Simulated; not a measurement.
# Layer-resolved density of states of O/Mg(0001)

The density of states of O/Mg(0001), projected onto the atoms of each layer (PBE, 6 × 6 k-points in the plane). Symbols along the top name the layers, the dashed line is the Fermi level. The brightest or darkest 1 % of values share one colour.

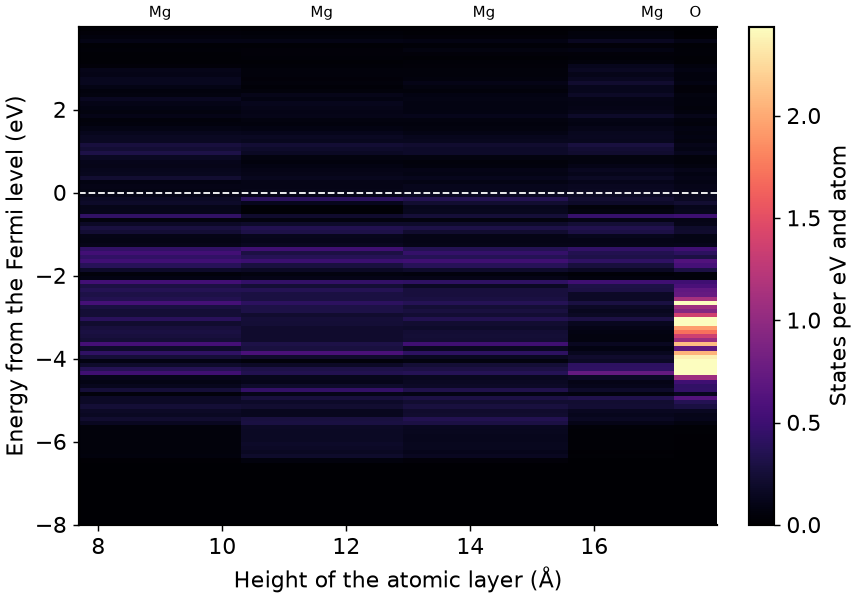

The filled O states in this window gather around −4.0 eV: 60 % of them lie within 0.75 eV of it. Within 1 eV of the Fermi level the Mg layers at 9.0 and 16.9 Å have the most states, 0.17 per eV and atom, and several layers, among them the O one at 17.6 Å, the fewest, 0.14. There is one O atom to 35.7 Å² of surface. O sits on the upper face alone, in fcc hollows; whether it would rather sit elsewhere isn't told here. The lower face is bare.

Unless a measurement is named, the values are calculated.

The run (relaxation of atoms and DOS, PBE, Mg16O, 17 atoms, k-mesh 6×6×1, cutoff 420 eV) took 3.5 min on 2 threads of Arm Neoverse N1, shared host.
